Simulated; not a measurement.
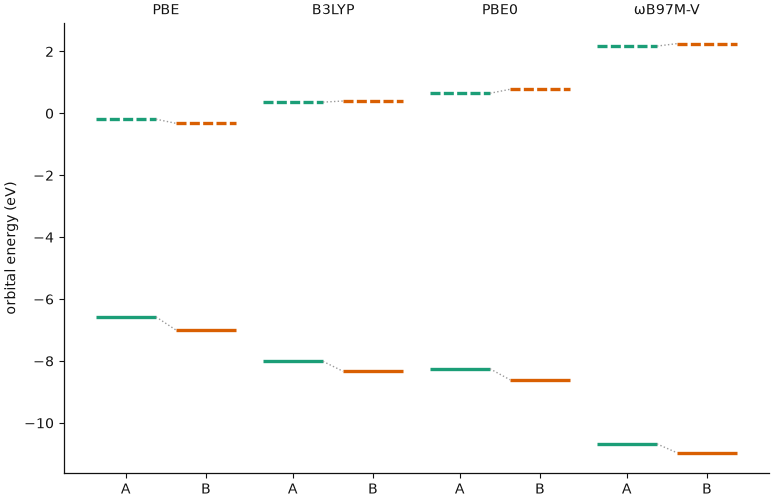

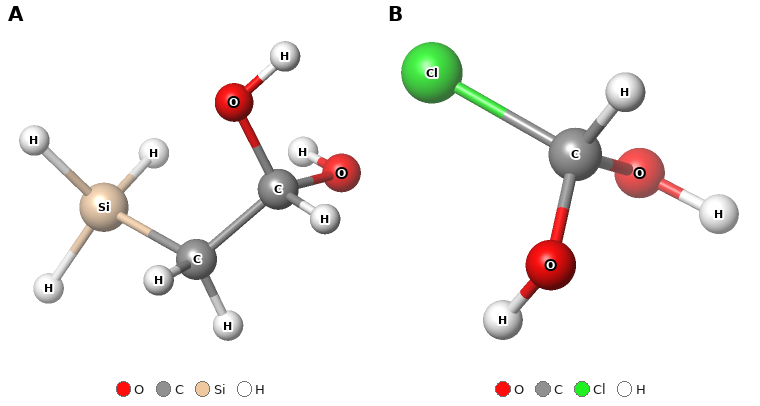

One change: A, C₂H₈O₂Si (SMILES OC(O)C[SiH3]), becomes B, CH₃ClO₂ (SMILES OC(O)Cl). CH₅Si (bound through C) on C is replaced by Cl. HOMO (solid) and LUMO (dashed) computed in def2-TZVPP at PBE0-D4/def2-TZVP geometries, both minima by their frequencies, gas phase. Empty levels above zero depend strongly on the basis.

### What does the change do to HOMO and LUMO?

PBE: the HOMO falls by 0.43 eV, the LUMO falls by 0.14 eV, and the separation goes from 6.39 to 6.68 eV. B3LYP: the HOMO falls by 0.32 eV, the LUMO rises by 0.04 eV, and the separation goes from 8.37 to 8.73 eV. PBE0: the HOMO falls by 0.36 eV, the LUMO rises by 0.13 eV, and the separation goes from 8.90 to 9.38 eV. ωB97M-V: the HOMO falls by 0.29 eV, the LUMO rises by 0.08 eV, and the separation goes from 12.85 to 13.22 eV.

### Do the functionals agree on the effect?

Not on every direction; the HOMO shift lies between −0.43 and −0.29 eV and the LUMO shift between −0.14 and 0.13 eV, while the separations themselves differ by up to 6.5 eV between functionals.

Known limits of this run: one conformer of each flexible molecule.
